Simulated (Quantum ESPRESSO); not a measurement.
## Strain and the band edges of GeCl2 (invented, CdI2 type)

What does a small strain do to the gap and valleys of GeCl2 (invented, CdI2 type)? The cell was relaxed beforehand at this level; its volume lies 15.0 % over that of the starting entry.

Method: DFT PBEsol, scalar-relativistic, plane waves, GBRV ultrasoft pseudopotentials, in Quantum ESPRESSO 7.5.

## (1) The starting structure

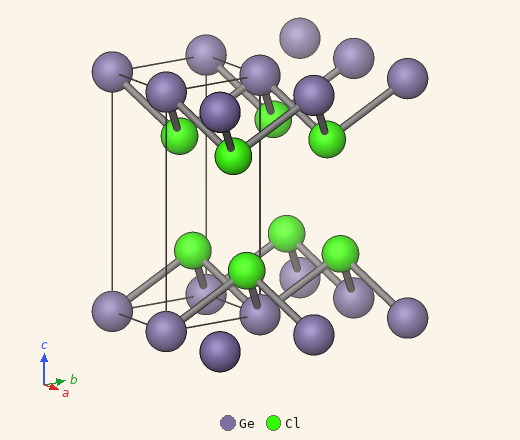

The cell as given, slightly off an axis (germanium purple, chlorine green). 2×2×1 cells are drawn. Bonds to atoms that aren't drawn are left out. Some periodic images of atoms are drawn too.

## (2) Ground state

The self-consistent density of the unstrained cell, on which its band runs build.

File scf.in:

```
&CONTROL
  calculation = 'scf'
  prefix      = 'x'
  outdir      = './tmp'
  pseudo_dir  = './pseudo'
  tprnfor     = .true.
  tstress     = .true.
/
&SYSTEM
  ibrav       = 0
  nat         = 3
  ntyp        = 2
  ecutwfc     = 45.0
  ecutrho     = 270.0
  occupations = 'fixed'
  nbnd        = 16
/
&ELECTRONS
  conv_thr         = 1.0d-12
  mixing_beta      = 0.7
  electron_maxstep = 100
/
ATOMIC_SPECIES
 Ge     72.6300  Ge.upf
 Cl     35.4500  Cl.upf
CELL_PARAMETERS angstrom
     3.851353676    0.000000000    0.000000000
    -1.925676838    3.335370122    0.000000000
     0.000000000    0.000000000    6.236632778
ATOMIC_POSITIONS crystal
 Ge     0.000000000   0.000000000   0.000000000
 Cl     0.333333333   0.666666667   0.235286238
 Cl     0.666666667   0.333333333   0.764713762
K_POINTS automatic
 9 9 4 0 0 0
```

The run is started by

```
$ OMP_NUM_THREADS=1 mpirun -n 4 pw.x -nk 4 -in scf.in > scf.out
```

The log of the run:

```text
Program PWSCF v.7.5

     This program is part of the open-source Quantum ESPRESSO suite
     for quantum simulation of materials; please cite
         "P. Giannozzi et al., J. Phys.:Condens. Matter 21 395502 (2009);
         "P. Giannozzi et al., J. Phys.:Condens. Matter 29 465901 (2017);
         "P. Giannozzi et al., J. Chem. Phys. 152 154105 (2020);
     in publications or presentations arising from this work. More details at

     Message from routine setup:
[...]
Computing stress (Cartesian axis) and pressure

     negative rho (up, down):  2.997E-02 0.000E+00
          total   stress  (Ry/bohr**3)                   (kbar)     P=       -0.41
  -0.00000298  -0.00000000   0.00000000           -0.44       -0.00        0.00
  -0.00000000  -0.00000298   0.00000000           -0.00       -0.44        0.00
   0.00000000   0.00000000  -0.00000247            0.00        0.00       -0.36

     Writing all to output data dir ./tmp/x.save/ :
     XML data file, charge density, pseudopotentials, collected wavefunctions

   JOB DONE.
[key lines of the parts left out:]
!    total energy              =    -279.76359986 Ry
convergence has been achieved in  12 iterations
```

The job ended after 10 s (4 MPI ranks of Arm Neoverse V2, shared host; peak memory 0.1 GiB).

Numbers from this step:

- free energy: -3806.3777 eV
- energy per atom: -1268.7926 eV
- volume per atom: 26.70 Å³
- pressure: -0.04133 GPa
- gap on the ground-state mesh: 2.342 eV

At this level the gap is 2.34 eV on the k-mesh of the self-consistent run, which can miss the band edges.

## (3) Effective masses

The curvature is taken from levels at small steps around each extremum, in 13 directions and at two step lengths.

File bands.in:

```
&CONTROL
  verbosity = 'high'
  calculation = 'bands'
  prefix      = 'x'
  outdir      = './tmp'
  pseudo_dir  = './pseudo'
/
&SYSTEM
  nbnd = 23
  ibrav       = 0
  nat         = 3
  ntyp        = 2
  ecutwfc     = 45.0
  ecutrho     = 270.0
  occupations = 'fixed'
/
&ELECTRONS
  diago_full_acc = .true.
  diago_thr_init = 1.0d-9
  conv_thr         = 1.0d-12
  mixing_beta      = 0.7
  electron_maxstep = 100
/
ATOMIC_SPECIES
 Ge     72.6300  Ge.upf
 Cl     35.4500  Cl.upf
CELL_PARAMETERS angstrom
     3.851353676    0.000000000    0.000000000
    -1.925676838    3.335370122    0.000000000
     0.000000000    0.000000000    6.236632778
ATOMIC_POSITIONS crystal
 Ge     0.000000000   0.000000000   0.000000000
 Cl     0.333333333   0.666666667   0.235286238
 Cl     0.666666667   0.333333333   0.764713762
K_POINTS crystal
 159
   0.000000000  0.000000000 -0.500000000 1
   0.024518479 -0.012259240 -0.500000000 1
   0.000000000  0.021233626 -0.500000000 1
   0.000000000  0.000000000 -0.460296363 1
   0.017337183  0.006345849 -0.500000000 1
   0.017337183 -0.023683032 -0.500000000 1
   0.017337183 -0.008668591 -0.471925289 1
   0.017337183 -0.008668591 -0.528074711 1
      [... 151 more points cut here ...]
```

The run is started by

```
$ OMP_NUM_THREADS=1 mpirun -n 4 pw.x -nk 4 -in bands.in > bands.out
```

The log of the run:

```text
[banner, memory and clock lines left out]
Program PWSCF v.7.5

     Atomic positions and unit cell read from directory:
     ./tmp/x.save/

     Message from routine setup:
     using ibrav=0 with symmetry is DISCOURAGED, use correct ibrav instead

     G-vector sticks info

     bravais-lattice index     =            0
     lattice parameter (alat)  =       7.2780  a.u.
     unit-cell volume          =     540.6351 (a.u.)^3
     number of atoms/cell      =            3
     number of atomic types    =            2
     number of electrons       =        28.00
[...]
k = 0.0000 0.0245-0.3088 (  2786 PWs)   bands (ev):

[...]
6.7181  11.3239  11.5812  12.0081  12.0324  13.5209  14.3970

          k = 0.0000 0.0000-0.2843 (  2786 PWs)   bands (ev):

[...]
6.7134  11.2975  11.6150  12.0270  12.0270  13.5282  14.3977

     [... levels at further points cut ...]
          k = 0.1909 0.2532-0.0283 (  2749 PWs)   bands (ev):

   -21.0928 -21.0878 -21.0850 -21.0826 -21.0793 -11.8242 -11.2575  -4.1812
    -0.7439  -0.5522   0.3884   0.6511   1.1067   2.6592   6.4671   6.8055
     7.4230  10.4303  10.9592  11.8776  13.4001  14.1541  14.6245

     XML data file, pseudopotentials, collected wavefunctions
```

Elapsed: 24 s, on 4 MPI ranks; peak memory 0.09 GiB; 94 s of CPU time.

Numbers from this step:

| Quantity | Value |
| --- | --- |
| gap | 2.342 eV |
| least direct gap at the extrema | 2.724 eV |

Principal masses from central differences at 0.008 and 0.03 1/Å; none where several bands meet, where no mass tensor could be fitted or where the gap at the point is too small for a parabola; 0.04 and 0.08 1/Å away from Γ, extrapolated to zero step, since the plane-wave count jumps with k; further search points (duplicates, points on the flank of a listed extremum, points without a mass tensor) are left out. Band extrema:

```
      band  point      k1      k2   k3  valleys in the zone  degeneracy  E - E_VBM (eV)  direct gap there (eV)  m1 (m_e)  m2 (m_e)  m3 (m_e)  DOS mass of one valley (m_e)  conductivity mass (m_e)  non-parabolicity (1/eV)
conduction      A       0       0  0.5                    1           1           2.342                  2.724     0.345     0.345      2.62                         0.678                    0.486                        -
   valence      H  0.3333  0.3333  0.5                    2           1               0                  4.261      1.22      1.22      1.63                          1.34                     1.33                        -
```

The refined gap is 2.342 eV, within a few meV of the value on the ground-state mesh.

## (4) Ground state of the strained cell: uniform, +1 %

Uniform scaling of the cell gives the volume potentials and the stiffness against it.

The cell differs from the one that the last finished run ended in (a 3.851 → 3.890 Å, b 3.851 → 3.890 Å, c 6.237 → 6.299 Å).

File relax.in:

```
&CONTROL
  calculation   = 'relax'
  prefix        = 'x'
  outdir        = './tmp'
  pseudo_dir    = './pseudo'
  tprnfor       = .true.
  tstress       = .true.
  forc_conv_thr = 1.5d-04
  etot_conv_thr = 1.0d-06
  nstep         = 40
/
&SYSTEM
  ibrav       = 0
  nat         = 3
  ntyp        = 2
  ecutwfc     = 45.0
  ecutrho     = 270.0
  occupations = 'fixed'
  nbnd        = 16
/
&ELECTRONS
  conv_thr         = 1.0d-10
  mixing_beta      = 0.7
  electron_maxstep = 100
/
&IONS
/
ATOMIC_SPECIES
 Ge     72.6300  Ge.upf
 Cl     35.4500  Cl.upf
CELL_PARAMETERS angstrom
     3.889867213    0.000000000    0.000000000
    -1.944933606    3.368723823    0.000000000
     0.000000000    0.000000000    6.298999106
ATOMIC_POSITIONS crystal
 Ge     0.000000000   0.000000000   0.000000000
 Cl     0.333333333   0.666666667   0.235286238
 Cl     0.666666667   0.333333333   0.764713762
K_POINTS automatic
 6 6 4 0 0 0
```

The run is started by

```
$ OMP_NUM_THREADS=1 mpirun -n 4 pw.x -nk 4 -in relax.in > relax.out
```

The log of the run:

```text
[banner, memory and clock lines left out]
Program PWSCF v.7.5

     Message from routine setup:
     using ibrav=0 with symmetry is DISCOURAGED, use correct ibrav instead

     G-vector sticks info

     bravais-lattice index     =            0
     lattice parameter (alat)  =       7.3508  a.u.
     unit-cell volume          =     557.0168 (a.u.)^3
     number of atoms/cell      =            3
     number of atomic types    =            2
     number of electrons       =        28.00
[...]
bfgs converged in   7 scf cycles and   6 bfgs steps
     (criteria: energy <  1.0E-06 Ry, force <  1.5E-04 Ry/Bohr)

     End of BFGS Geometry Optimization

     Final energy             =    -279.7633742556 Ry

     File ./tmp/x.bfgs deleted, as requested
Begin final coordinates

ATOMIC_POSITIONS (crystal)
[...]
Cl               0.3333333330        0.6666666670        0.2297195630
Cl               0.6666666670        0.3333333330        0.7702804370
End final coordinates

     XML data file, charge density, pseudopotentials, collected wavefunctions
[key lines of the parts left out:]
!    total energy              =    -279.76337426 Ry
convergence has been achieved in   7 iterations
```

Run time: 32 s. Hardware: 4 MPI ranks; peak memory 0.15 GiB; 2.1 min of CPU time.

Step by step:

```
step  energy less that of the first step (eV)  largest force (eV/Å)
   1                                   0.0000                0.1697
   2                                  -0.0011                0.1530
   3                                  -0.0022                0.1346
   4                                  -0.0036                0.1069
   5                                  -0.0051                0.0650
   6                                  -0.0060                0.0017
   7                                  -0.0060                0.0001
```

The atoms that moved most (Å):

```
atom     dx     dy      dz  length
 Cl2  0.000  0.000  -0.035   0.035
 Cl3  0.000  0.000   0.035   0.035
```

Final coordinates:

```cif
data_structure
_symmetry_space_group_name_H-M 'P 1'
_symmetry_Int_Tables_number 1
_cell_length_a 3.8899
_cell_length_b 3.8899
_cell_length_c 6.2990
_cell_angle_alpha 90.000
_cell_angle_beta 90.000
_cell_angle_gamma 120.000
_cell_volume 82.54
loop_
_atom_site_label
_atom_site_type_symbol
_atom_site_fract_x
_atom_site_fract_y
_atom_site_fract_z
_atom_site_occupancy
Ge1 Ge 0.00000 0.00000 0.00000 1
Cl2 Cl 0.33333 0.66667 0.22972 1
Cl3 Cl 0.66667 0.33333 0.77028 1
```

The relaxation ends 2.0 meV an atom lower, with a largest force of 6.3e-5 eV/Å.

## (5) Strained cell: uniform, +1 %

The levels at the band extrema in this cell.

File bands.in:

```
&CONTROL
  verbosity = 'high'
  calculation   = 'bands'
  prefix        = 'x'
  outdir        = './tmp'
  pseudo_dir    = './pseudo'
/
&SYSTEM
  nbnd = 20
  ibrav       = 0
  nat         = 3
  ntyp        = 2
  ecutwfc     = 45.0
  ecutrho     = 270.0
  occupations = 'fixed'
/
&ELECTRONS
  diago_full_acc = .true.
  diago_thr_init = 1.0d-9
  conv_thr         = 1.0d-10
  mixing_beta      = 0.7
  electron_maxstep = 100
/
ATOMIC_SPECIES
 Ge     72.6300  Ge.upf
 Cl     35.4500  Cl.upf
CELL_PARAMETERS angstrom
     3.889867213    0.000000000    0.000000000
    -1.944933606    3.368723823    0.000000000
     0.000000000    0.000000000    6.298999106
ATOMIC_POSITIONS crystal
 Ge     0.000000000   0.000000000   0.000000000
 Cl     0.333333333   0.666666667   0.229719563
 Cl     0.666666667   0.333333333   0.770280437
K_POINTS crystal
 2
   0.000000000  0.000000000  0.500000000 1
   0.333333333  0.333333333  0.500000000 1
```

The run is started by

```
$ OMP_NUM_THREADS=1 mpirun -n 4 pw.x -nk 4 -in bands.in > bands.out
```

The log of the run:

```text
[banner, memory and clock lines left out]
Program PWSCF v.7.5

     Atomic positions and unit cell read from directory:
     ./tmp/x.save/

     Message from routine setup:
     using ibrav=0 with symmetry is DISCOURAGED, use correct ibrav instead

     Message from routine divide_et_impera:
     suboptimal parallelization: some nodes have no k-points

     G-vector sticks info

     bravais-lattice index     =            0
     lattice parameter (alat)  =       7.3508  a.u.
     unit-cell volume          =     557.0168 (a.u.)^3
     number of atoms/cell      =            3
[...]
Computing kpt #:     1  of     1 on this pool

     ethr =  1.00E-09,  avg # of iterations = 29.5

     End of band structure calculation

          k = 0.0000 0.0000 0.3088 (  2834 PWs)   bands (ev):

   -21.3955 -21.3950 -21.3950 -21.3888 -21.3888 -12.3448 -11.6915  -3.9327
     0.2792   0.4519   0.4519   0.5728   0.5728   2.0591   4.8363   6.3657
     6.3657  10.8418  11.4128  11.7033

          k = 0.3333 0.5774 0.3088 (  2862 PWs)   bands (ev):

   -21.3990 -21.3990 -21.3910 -21.3864 -21.3864 -11.5404 -11.5404  -4.9178
    -1.4985  -1.4985  -0.9754   0.6981   0.6981   2.5473   6.8994   6.8994
     7.4419  11.4674  11.6505  11.6505

     XML data file, pseudopotentials, collected wavefunctions
```

It took 1.5 s on 4 MPI ranks; peak memory 0.15 GiB.

From the highest filled level of the list; bands 1 to 14 are filled. Levels at the listed points:

```
    k1      k2   k3  band 12 (eV)  band 13 (eV)  band 14 (eV)  band 15 (eV)  band 16 (eV)  band 17 (eV)
     0       0  0.5        -1.974        -1.974       -0.4882         2.289         3.818         3.818
0.3333  0.3333  0.5        -1.849        -1.849             0         4.352         4.352         4.895
```

## (6) Ground state of the strained cell: uniform, -1 %

The opposite sign, so that central differences cancel the even orders.

The cell differs from the one that the last finished run ended in (a 3.890 → 3.813 Å, b 3.890 → 3.813 Å, c 6.299 → 6.174 Å).

Changes to relax.in since step 4:

```diff
@@ -31,5 +31,5 @@
 CELL_PARAMETERS angstrom
-     3.889867213    0.000000000    0.000000000
-    -1.944933606    3.368723823    0.000000000
-     0.000000000    0.000000000    6.298999106
+     3.812840139    0.000000000    0.000000000
+    -1.906420070    3.302016421    0.000000000
+     0.000000000    0.000000000    6.174266450
 ATOMIC_POSITIONS crystal
```

The run is started by

```
$ OMP_NUM_THREADS=1 mpirun -n 4 pw.x -nk 4 -in relax.in > relax.out
```

The log of the run:

```text
[banner, memory and clock lines left out]
Program PWSCF v.7.5

     Message from routine setup:
     using ibrav=0 with symmetry is DISCOURAGED, use correct ibrav instead

     G-vector sticks info

     bravais-lattice index     =            0
     lattice parameter (alat)  =       7.2052  a.u.
     unit-cell volume          =     524.5777 (a.u.)^3
     number of atoms/cell      =            3
     number of atomic types    =            2
     number of electrons       =        28.00
[...]
bfgs converged in   7 scf cycles and   6 bfgs steps
     (criteria: energy <  1.0E-06 Ry, force <  1.5E-04 Ry/Bohr)

     End of BFGS Geometry Optimization

     Final energy             =    -279.7633322796 Ry

     File ./tmp/x.bfgs deleted, as requested
Begin final coordinates

ATOMIC_POSITIONS (crystal)
[...]
Cl               0.3333333330        0.6666666670        0.2409243732
Cl               0.6666666670        0.3333333330        0.7590756268
End final coordinates

     XML data file, charge density, pseudopotentials, collected wavefunctions
[key lines of the parts left out:]
!    total energy              =    -279.76333228 Ry
convergence has been achieved in   6 iterations
```

Elapsed: 30 s, on 4 MPI ranks; peak memory 0.15 GiB.

Step by step:

```
step  energy less that of the first step (eV)  largest force (eV/Å)
   1                                   0.0000                0.1867
   2                                  -0.0014                0.1657
   3                                  -0.0027                0.1429
   4                                  -0.0043                0.1088
   5                                  -0.0058                0.0578
   6                                  -0.0065                0.0006
   7                                  -0.0065                0.0000
```

The atoms that moved most (Å):

```
atom     dx     dy      dz  length
 Cl2  0.000  0.000   0.035   0.035
 Cl3  0.000  0.000  -0.035   0.035
```

The relaxed structure:

```xyz
3
Lattice="3.8128 0.0000 0.0000 -1.9064 3.3020 0.0000 0.0000 0.0000 6.1743" Properties=species:S:1:pos:R:3 pbc="T T T"
Ge    0.0000    0.0000    0.0000
Cl    0.0000    2.2013    1.4875
Cl    1.9064    1.1007    4.6867
```

The relaxation ends 2.2 meV an atom lower, with a largest force of 1.4e-5 eV/Å.

## (7) Strained cell: uniform, -1 %

Changes to bands.in since step 5:

```diff
@@ -27,9 +27,9 @@
 CELL_PARAMETERS angstrom
-     3.889867213    0.000000000    0.000000000
-    -1.944933606    3.368723823    0.000000000
-     0.000000000    0.000000000    6.298999106
+     3.812840139    0.000000000    0.000000000
+    -1.906420070    3.302016421    0.000000000
+     0.000000000    0.000000000    6.174266450
 ATOMIC_POSITIONS crystal
  Ge     0.000000000   0.000000000   0.000000000
- Cl     0.333333333   0.666666667   0.229719563
- Cl     0.666666667   0.333333333   0.770280437
+ Cl     0.333333333   0.666666667   0.240924373
+ Cl     0.666666667   0.333333333   0.759075627
 K_POINTS crystal
```

The run is started by

```
$ OMP_NUM_THREADS=1 mpirun -n 4 pw.x -nk 4 -in bands.in > bands.out
```

The log of the run:

```text
[banner, memory and clock lines left out]
Program PWSCF v.7.5

     Atomic positions and unit cell read from directory:
     ./tmp/x.save/

     Message from routine setup:
     using ibrav=0 with symmetry is DISCOURAGED, use correct ibrav instead

     Message from routine divide_et_impera:
     suboptimal parallelization: some nodes have no k-points

     G-vector sticks info

     bravais-lattice index     =            0
     lattice parameter (alat)  =       7.2052  a.u.
     unit-cell volume          =     524.5777 (a.u.)^3
     number of atoms/cell      =            3
[...]
Computing kpt #:     1  of     1 on this pool

     ethr =  1.00E-09,  avg # of iterations = 32.0

     End of band structure calculation

          k = 0.0000 0.0000 0.3088 (  2652 PWs)   bands (ev):

   -20.7729 -20.7729 -20.7701 -20.7658 -20.7658 -11.8624 -11.2575  -3.4743
     0.5882   1.0720   1.0720   1.2176   1.2176   2.8866   5.5553   7.0746
     7.0746  11.7374  11.8821  12.3557

          k = 0.3333 0.5774 0.3088 (  2652 PWs)   bands (ev):

   -20.7763 -20.7763 -20.7646 -20.7642 -20.7642 -11.0143 -11.0143  -4.3433
    -1.0487  -1.0487  -0.5667   1.2133   1.2133   3.1547   7.3142   7.3142
     8.1426  12.0101  12.4325  12.4325

     XML data file, pseudopotentials, collected wavefunctions
```

Run time: 1.4 s. Hardware: 4 MPI ranks; peak memory 0.15 GiB; 5.4 s of CPU time.

From the highest filled level of the list; bands 1 to 14 are filled. Levels at the listed points:

```
    k1      k2   k3  band 12 (eV)  band 13 (eV)  band 14 (eV)  band 15 (eV)  band 16 (eV)  band 17 (eV)
     0       0  0.5        -1.937        -1.937       -0.2681         2.401          3.92          3.92
0.3333  0.3333  0.5        -1.942        -1.942             0          4.16          4.16         4.988
```

(Continued in part 2 of 3.)

[Launcher and loader lines and one remark on files are left out of these logs.]

[Logs are printed without paths, hosts, clocks, repeated set-up lines and the standing remarks that a program may print on its own settings, such as how far it seeks lower states.]

[Hosts, paths, dates, database ids (printed as entryN), source tags and the programs' standing remarks are cut or masked in the printed files.]
